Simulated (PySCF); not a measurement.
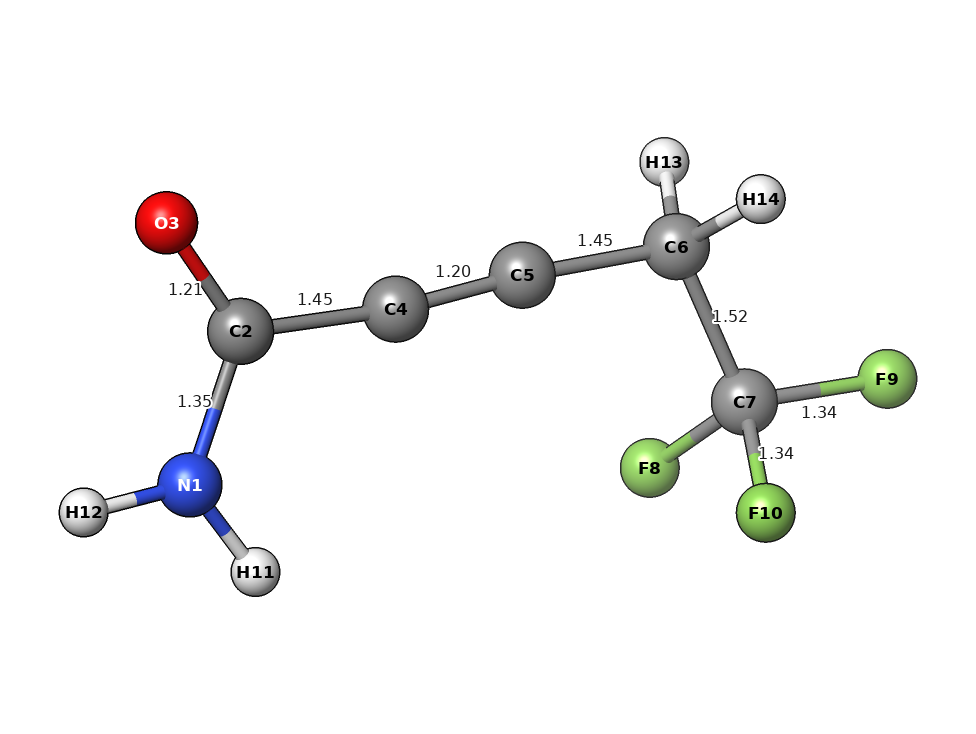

Bond lengths are marked in Å; every bond is drawn as one stick. The geometry was computed by an optimisation with GFN2-xTB. No frequency run is at hand to confirm it as a minimum.

Q: Which of the marked bonds are single, double, triple or aromatic?

A: N1–C2 single; C2–O3 double; C2–C4 single; C4–C5 triple; C5–C6 single; C6–C7 single; C7–F9 single; C7–F10 single.

Q: Write the SMILES.

A: NC(=O)C#CCC(F)(F)F

The TDDFT B3LYP/def2-SVPD run behind this (14 atoms in its input) took 84 s of wall time on one thread (processor not recorded).
